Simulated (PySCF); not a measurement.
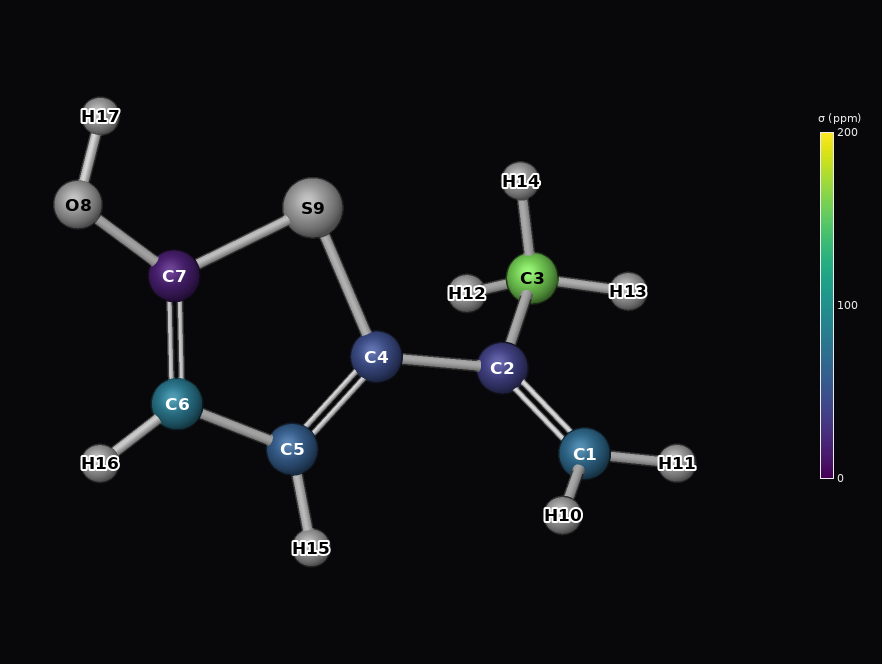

Atoms are coloured by their isotropic NMR shieldings (C only, the others grey). Geometry: an image of a reaction path computed with GFN2-xTB, not a minimum. Method: GIAO PBE0/pcSseg-1 NMR shielding, non-relativistic, gas phase (PySCF 2.14.0).

### Which C atom is the most shielded (lowest chemical shift)?

C3 (158.1 ppm).

### Which C atom is the least shielded (highest chemical shift)?

C7 (16.5 ppm).

### How wide is the range of C shifts?

141.6 ppm.

Give the isotropic NMR shieldings of the C atoms atom by atom.

```csv
atom,σ (ppm)
C1,68.5
C2,38.9
C3,158.1
C4,47.1
C5,59.3
C6,79.4
C7,16.5
```

Timing: the PBE0/pcSseg-1 NMR shielding run behind this (17 atoms in its input) took 98 s (wall time) on one thread (processor not recorded).
